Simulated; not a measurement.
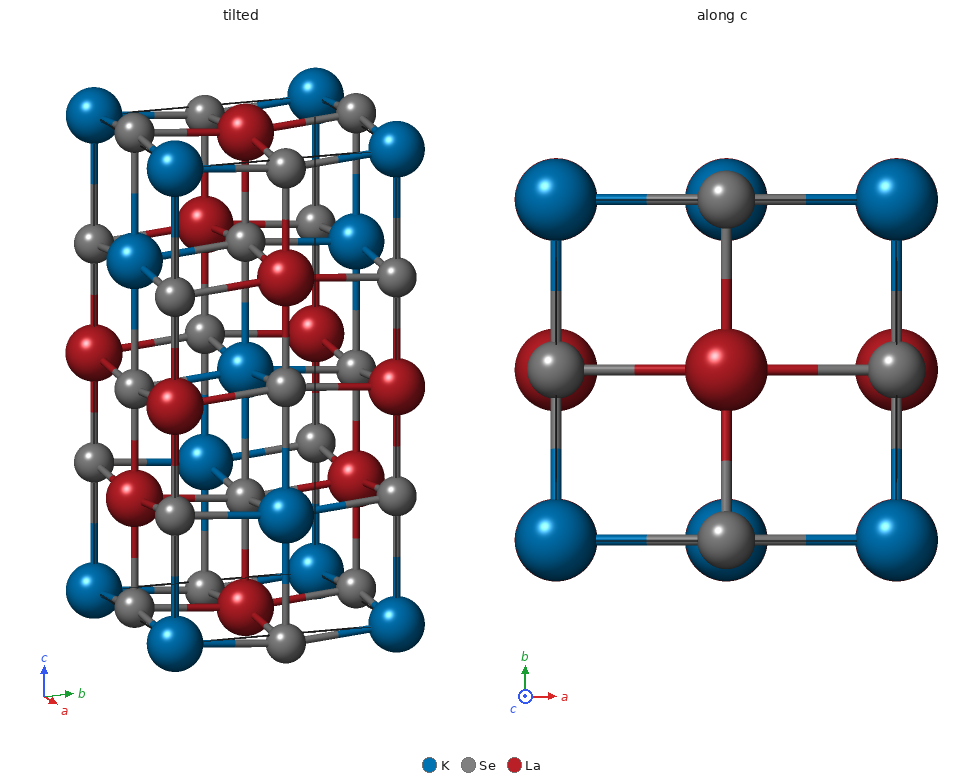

Shown here is a ball-and-stick view of the crystal, taken slightly off an axis and along the c axis. The conventional unit cell is outlined; an atom on or near a face, edge or corner is repeated at each equivalent position.

KLaSe2, space group I4_1/amd (No. 141), a = 6.237 Å, b = 6.237 Å, c = 12.941 Å, α = 90.00°, β = 90.00°, γ = 90.00°. The cell started as a structure type filled with these elements by a generator (whether the compound takes this form wasn't checked). Earlier steps of the study may have refined or changed the cell and positions. The program was used for an electronic-structure calculation on it.

This one geometry was computed with an electronic-structure code (DFT, plane waves, PAW) at five levels of theory: r2SCAN, PBE with spin-orbit coupling, PBE, HSE06 and PBE0. It was relaxed beforehand with r2SCAN.

Q: How does the band gap change with the level of theory?

A: PBE with spin-orbit coupling: a gap of 1.89 eV, direct; PBE: a gap of 2.00 eV, direct; r2SCAN: a gap of 2.35 eV, direct; HSE06: a gap of 2.71 eV, direct; PBE0: a gap of 3.39 eV, direct.

Q: Collect the results in a table.

A:
| level | cutoff (eV) | k-mesh of the run's cell | gap (eV) | pressure (GPa) |
| --- | --- | --- | --- | --- |
| r2SCAN | 500 | 6×6×6 | 2.35 | 0.0 |
| PBE with spin-orbit coupling | 420 | 6×6×6 | 1.89 | 0.4 |
| PBE | 420 | 6×6×6 | 2.00 | 0.4 |
| HSE06 | 420 | 4×4×4 | 2.71 | -0.1 |
| PBE0 | 420 | 4×4×4 | 3.39 | -0.1 |

Gaps are taken on the k-mesh, the band path or extra points of each run.

Cost: 5 timed runs behind this (inputs of 8 atoms) took 18 s to 4.4 min of wall time each (median 28 s), on 2 threads of AMD EPYC 7R13 (Zen 3), plus one NVIDIA H100 GPU for 3 of the runs. Among them: PBE band structure, 20 s on 2 threads; PBE0 single point, 4.4 min on one NVIDIA H100 GPU, with 2 threads. Each time covers all that its run computed. The hosts were shared with other jobs. The program was a development build.
